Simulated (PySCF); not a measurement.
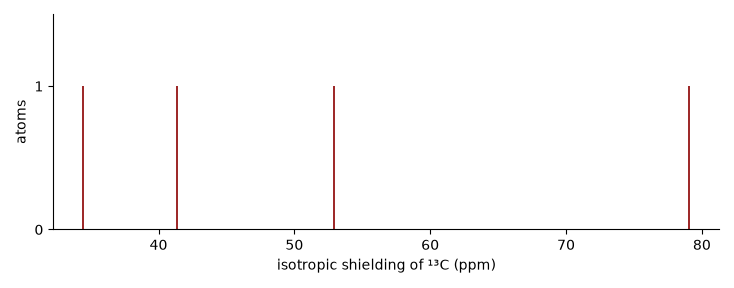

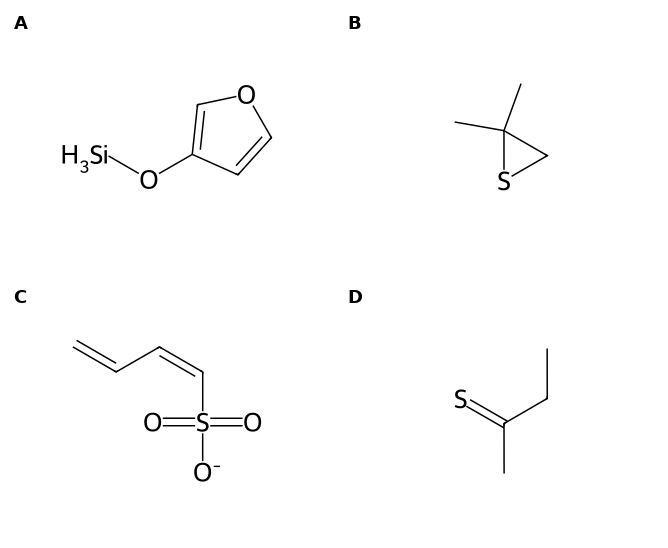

The sticks are computed shieldings of one of the molecules, for one fixed geometry (GFN2-xTB) with near-equal lines merged to their mean. Low shielding means a high chemical shift. Method: GIAO PBE0/pcSseg-1 NMR shielding, non-relativistic, gas phase (PySCF 2.14.0).

### Match the spectrum to a structure.

A, `[SiH3]Oc1ccoc1`. Its 4 C atoms give lines at 34.5, 41.3, 52.9, 79.1 ppm.

The geometry is semi-empirical. Around Si such bond lengths and angles can be off by a tenth of an ångström or more and by several degrees, and values that hang on the shape move with them.

Timing: 4 timed runs behind this (PBE0/pcSseg-1 NMR shielding; inputs of 13 atoms) needed 9.7 to 20 s of wall time each, on one thread (processor not recorded).
